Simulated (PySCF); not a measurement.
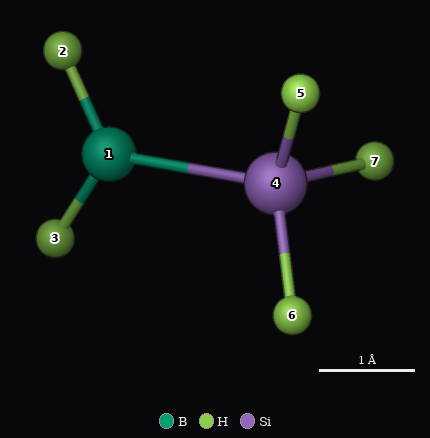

The input geometry (ball-and-stick view, seen at a tilt; atoms are numbered from 1 in the order of the input). Bond lengths as drawn: B–H 1.20 Å, B–Si 2.01 Å and H–Si 1.49 to 1.50 Å.

# BSiH₅: frequency calculation

BSiH₅, computed with RKS PBE0-D4/def2-TZVP, density fitting (PySCF 2.14.0).

The geometry comes from this level: PBE0-D4/def2-TZVP.

### Input file
```python
import json, numpy as np
from pyscf import gto, scf, dft, mp, cc
EV, BOHR = 27.211386245988, 0.529177210903
mol = gto.M(atom="""
B -0.532450 -0.743033 -0.434126
H -0.194106 -0.895955 -1.570671
H -1.699280 -0.591681 -0.221428
Si 0.796518 -0.838556 1.068548
H 2.171052 -0.421345 0.678392
H 0.390806 -0.070306 2.277072
H 0.852198 -2.284506 1.448034
""", basis="def2-tzvp", charge=0, spin=0, max_memory=8670, verbose=0)
def mean_field(mol, dm=None):
    mf = dft.RKS(mol, xc="pbe0").density_fit()
    mf.conv_tol = 1e-9; mf.grids.level = 4
    mf.kernel(dm0=dm)
    if not mf.converged: mf = mf.newton().run(mf.mo_coeff, mf.mo_occ)
    assert mf.converged
    return mf
def d4(mol):
    from pyscf.dispersion.dftd4 import DFTD4Dispersion
    real = gto.M(atom=[(mol.atom_pure_symbol(i), mol.atom_coord(i)) for i in range(7)], unit='B', charge=mol.charge, spin=None, basis='def2-svp', verbose=0)
    r = DFTD4Dispersion(real, xc="pbe0", atm=True).get_dispersion(grad=True); return r["energy"], r["gradient"]
def energy_and_gradient(mol, dm=None):
    mf = mean_field(mol, dm); e, g = d4(mol)
    return mf, (mf.e_tot + e) * EV, (mf.nuc_grad_method().kernel()[:7] + g) * EV / BOHR
out = {}
from pyscf.hessian import thermo
mf = mean_field(mol); n = mol.natm; h = mf.Hessian().kernel(); x0 = mol.atom_coords()
for i in range(n):
    for a in range(3):
        g = []
        for s in (1, -1):
            x = x0.copy(); x[i, a] += s * 0.005; g.append(d4(mol.set_geom_(x, unit='B', inplace=False))[1])
        h[i, :, a, :] += (g[0] - g[1]) / 0.01
for i in range(n): h[i, i] -= h[i].sum(0)  # translational sum rule: the analytic Hessian lacks the grid's response
w = thermo.harmonic_analysis(mol, h, imaginary_freq=False)['freq_wavenumber']; r = w[w > 0] * 1.239842e-4; T = [298.15, 498.15, 698.15, 898.15]
print("Vibrations: " + " ".join(f"{a:.2f}" for a in w) + f" cm⁻¹, zero-point energy {r.sum() / 2:.6f} eV")
A = [r.sum() / 2 + 8.617333e-5 * t * np.log(1 - np.exp(-r / 8.617333e-5 / t)).sum() for t in T]
out.update(energy=(mf.e_tot + d4(mol)[0]) * EV, converged=True, hessian=(h.transpose(0, 2, 1, 3).reshape(3 * n, -1) * EV / BOHR**2).round(5).tolist(), temperatures=T, free_energy=A)
out['s2'] = mf.spin_square()[0]; out['nelec'] = mol.nelec
print(f"Total energy {out['energy']:.6f} eV, <S^2> {out['s2']:.4f}")
json.dump(out, open("out.json", "w"), default=float)
```

Launch command:
```bash
OMP_NUM_THREADS=4 python run.py
```

### What the program printed
```
Vibrations: 87.99 390.36 437.42 640.11 746.48 878.19 915.68 920.85 963.23 1171.75 2178.55 2215.07 2219.25 2587.38 2673.75 cm⁻¹, zero-point energy 1.179465 eV
Total energy -8629.912642 eV, <S^2> 0.0000
```

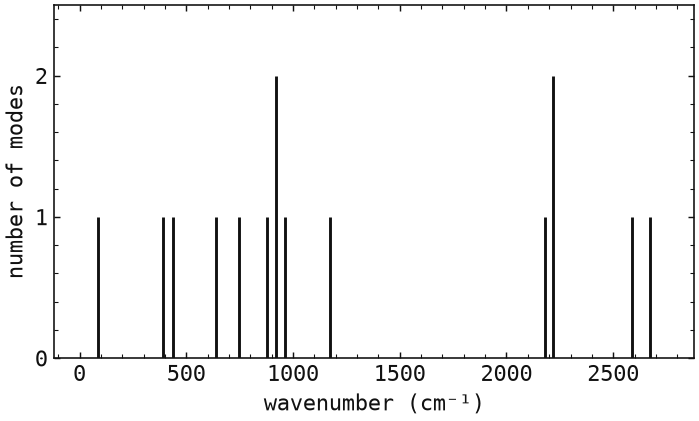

Harmonic vibrational wavenumbers from the force constants; neighbouring modes closer than 12 cm⁻¹ are counted in one stick. 15 modes from 88 to 2674 cm⁻¹, none imaginary.

### Summary

| quantity | value |
| --- | --- |
| outcome | converged |
| total energy | −8629.9126 eV |
| hardware | 4 threads of Arm Neoverse V2, 23 GiB of memory available, shared host |
| wall time | 48 s (CPU time 2.8 min) |
| peak memory | 1.3 GiB |
